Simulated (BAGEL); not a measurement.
**RI-MP2/def2-TZVP (density fitting with qzvpp-jkfit) run of C2H3O+ (SMILES CC#[O+])**

What is the energy change on altering one bond length of C2H3O+ at RI-MP2/def2-TZVP (density fitting with qzvpp-jkfit)? 

The calculation is run with BAGEL 1.2.2.

6 further runs of the same task are left out: 4 that didn't finish, 2 set aside as unsound or not needed.

**1. The molecule**

C2H3O+: 6 atoms, total charge +1, spin state singlet. SMILES: `CC#[O+]`. The coordinates come from a PBE0-D4/def2-TZVP relaxation.

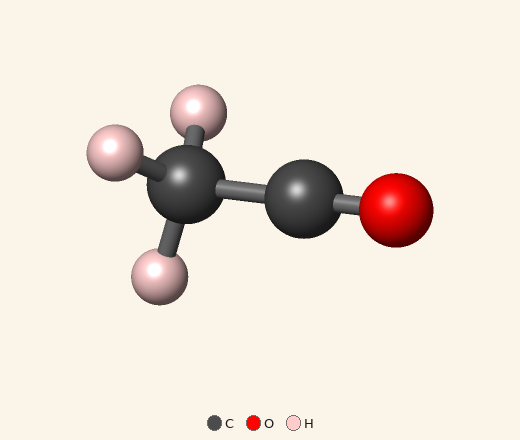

Viewed from a chosen angle; carbon dark grey, oxygen red, hydrogen pink.

**2. The energy at RI-MP2/def2-TZVP (density fitting with qzvpp-jkfit)**

calc.json

```json
{ "bagel" : [

{
  "title" : "molecule",
  "basis" : "def2-tzvp.json",
  "df_basis" : "qzvpp-jkfit",
  "angstrom" : true,
  "geometry" : [
    { "atom" : "C", "xyz" : [      -0.321600,       0.308400,      -0.192600 ] },
    { "atom" : "C", "xyz" : [       0.617700,      -0.592600,       0.370000 ] },
    { "atom" : "O", "xyz" : [       1.353900,      -1.298000,       0.810700 ] },
    { "atom" : "H", "xyz" : [      -0.073700,       0.447100,      -1.253200 ] },
    { "atom" : "H", "xyz" : [      -1.324100,      -0.126000,      -0.083500 ] },
    { "atom" : "H", "xyz" : [      -0.252100,       1.261200,       0.348500 ] }
  ]
},

{ "title" : "hf", "charge" : 1 },

{ "title" : "mp2", "charge" : 1, "ncore" : 3 }

]}
```

The basis set def2-TZVP is read from a file made from the Basis Set Exchange's data (not shown).

On the command line:

```console
$ BAGEL_NUM_THREADS=1 BAGEL calc.json > calc.out
```

Log:

```text
* using 1 threads per process

  ===============================================================
  ===============================================================

  *** Geometry ***

  { "atom" : "C", "xyz" : [     -0.607736,      0.582792,     -0.363961 ] },
  { "atom" : "C", "xyz" : [      1.167284,     -1.119852,      0.699199 ] },
  { "atom" : "O", "xyz" : [      2.558500,     -2.452865,      1.532001 ] },
  { "atom" : "H", "xyz" : [     -0.139273,      0.844897,     -2.368205 ] },
  { "atom" : "H", "xyz" : [     -2.502186,     -0.238105,     -0.157792 ] },
  { "atom" : "H", "xyz" : [     -0.476400,      2.383323,      0.658570 ] },

  Number of auxiliary basis functions:      281

  Since a DF basis is specified, we compute 2- and 3-index integrals:
    o Being stored without compression. Storage requirement is 0.028 GB

  Number of basis functions:      111
  Number of electrons      :       23

    * METHOD: MOLECULE                             0.10

  *** RHF ***

  === Nuclear Repulsion ===
    64.7081351601

      * DIIS with orbital gradients will be used.

  === RHF iteration (def2-tzvp.json) ===
      0       -151.94783111          0.02131888           0.03
      1       -152.01688883          0.01891903           0.03
      2       -152.12022252          0.00220058           0.03
      3       -152.12251528          0.00064899           0.03
      4       -152.12270107          0.00013866           0.03
      5       -152.12271523          0.00003604           0.03
      6       -152.12271603          0.00001041           0.03
      7       -152.12271609          0.00000273           0.03
      8       -152.12271609          0.00000039           0.03
      9       -152.12271609          0.00000020           0.03
     10       -152.12271609          0.00000006           0.03
     11       -152.12271609          0.00000002           0.03
     12       -152.12271609          0.00000000           0.03
    * SCF iteration converged.

    * Permanent dipole moment:
           (    0.782552,    -0.749945,     0.468511) a.u.

    * METHOD: HF                                   0.46

  *** RHF ***

  === Nuclear Repulsion ===
    64.7081351601

      * DIIS with orbital gradients will be used.

  === RHF iteration (def2-tzvp.json) ===
      0       -152.12271609          0.00000000           0.03
    * SCF iteration converged.

    * Permanent dipole moment:
           (    0.782552,    -0.749945,     0.468511) a.u.

  === DF-MP2 calculation ===

    * freezing 3 orbitals
    * 3-index integral transformation done
    * assembly done

      MP2 correlation energy:   -0.5224161673      0.03

      MP2 total energy:       -152.6451322610

    * METHOD: MP2                                  0.10

  ===============================================================
```

Run time: 0.83 s. Hardware: 1 thread of Arm Neoverse V2, shared host.

**3. The distorted shape, same level**

input.json

```json
{ "bagel": [

{
  "title": "molecule",
  "basis": "def2-tzvp.json",
  "df_basis": "qzvpp-jkfit",
  "angstrom": true,
  "geometry": [
    { "atom": "C", "xyz": [   -0.332024,    0.165496,   -0.273756 ] },
    { "atom": "C", "xyz": [    0.607276,   -0.735504,    0.288844 ] },
    { "atom": "O", "xyz": [    1.343476,   -1.440904,    0.729544 ] },
    { "atom": "H", "xyz": [   -0.084124,    0.304196,   -1.334356 ] },
    { "atom": "H", "xyz": [   -1.334524,   -0.268904,   -0.164656 ] },
    { "atom": "H", "xyz": [   -0.252100,    1.261200,    0.348500 ] }
  ]
},
{
  "title": "hf",
  "charge": 1
},
{
  "title": "mp2",
  "charge": 1,
  "ncore": 3
}

]}
```

The basis set def2-TZVP is read from a file made from the Basis Set Exchange's data (not shown).

On the command line:

```console
$ BAGEL_NUM_THREADS=1 BAGEL input.json > input.out
```

Log:

```text
* using 1 threads per process

  ===============================================================
  ===============================================================

  *** Geometry ***

  { "atom" : "C", "xyz" : [     -0.627434,      0.312742,     -0.517324 ] },
  { "atom" : "C", "xyz" : [      1.147585,     -1.389901,      0.545836 ] },
  { "atom" : "O", "xyz" : [      2.538802,     -2.722914,      1.378638 ] },
  { "atom" : "H", "xyz" : [     -0.158971,      0.574847,     -2.521567 ] },
  { "atom" : "H", "xyz" : [     -2.521885,     -0.508155,     -0.311155 ] },
  { "atom" : "H", "xyz" : [     -0.476400,      2.383323,      0.658570 ] },

  Number of auxiliary basis functions:      281

  Since a DF basis is specified, we compute 2- and 3-index integrals:
    o Being stored without compression. Storage requirement is 0.028 GB

  Number of basis functions:      111
  Number of electrons      :       23

    * METHOD: MOLECULE                             0.10

  *** RHF ***

  === Nuclear Repulsion ===
    64.1532462393

      * DIIS with orbital gradients will be used.

  === RHF iteration (def2-tzvp.json) ===
      0       -151.93210140          0.02111384           0.03
      1       -152.00028461          0.01903179           0.03
      2       -152.10534160          0.00214942           0.03
      3       -152.10762830          0.00062440           0.03
      4       -152.10780462          0.00013724           0.03
      5       -152.10781838          0.00003693           0.03
      6       -152.10781922          0.00001110           0.03
      7       -152.10781929          0.00000275           0.03
      8       -152.10781930          0.00000043           0.03
      9       -152.10781930          0.00000017           0.03
     10       -152.10781930          0.00000009           0.03
     11       -152.10781930          0.00000004           0.03
     12       -152.10781930          0.00000002           0.03
     13       -152.10781930          0.00000001           0.03
    * SCF iteration converged.

    * Permanent dipole moment:
           (    0.797424,    -0.816502,     0.451797) a.u.

    * METHOD: HF                                   0.48

  *** RHF ***

  === Nuclear Repulsion ===
    64.1532462393

      * DIIS with orbital gradients will be used.

  === RHF iteration (def2-tzvp.json) ===
      0       -152.10781930          0.00000000           0.02
    * SCF iteration converged.

    * Permanent dipole moment:
           (    0.797424,    -0.816502,     0.451797) a.u.

  === DF-MP2 calculation ===

    * freezing 3 orbitals
    * 3-index integral transformation done
    * assembly done

      MP2 correlation energy:   -0.5244552979      0.02

      MP2 total energy:       -152.6322745962

    * METHOD: MP2                                  0.09

  ===============================================================
```

Run time: 0.85 s. Hardware: 1 thread of Arm Neoverse V2, shared host.

**4. Outcome**

Level: RI-MP2/def2-TZVP (density fitting with qzvpp-jkfit), 3 core orbitals frozen.

| quantity | value |
| --- | --- |
| first shape: total energy | -152.64513 Eh |
| first shape: correlation energy (3 core orbitals frozen) | -522.4 mEh |
| distorted shape: total energy | -152.63227 Eh |
| distorted shape: correlation energy (3 core orbitals frozen) | -524.5 mEh |
| energy change with the C1–H6 bond stretched from 1.098 to 1.263 Å | 0.350 eV |

With the C1–H6 bond stretched from 1.098 to 1.263 Å the energy rises by 0.35 eV (33.8 kJ/mol). The first shape isn't relaxed at this level, so the change isn't measured from a minimum.
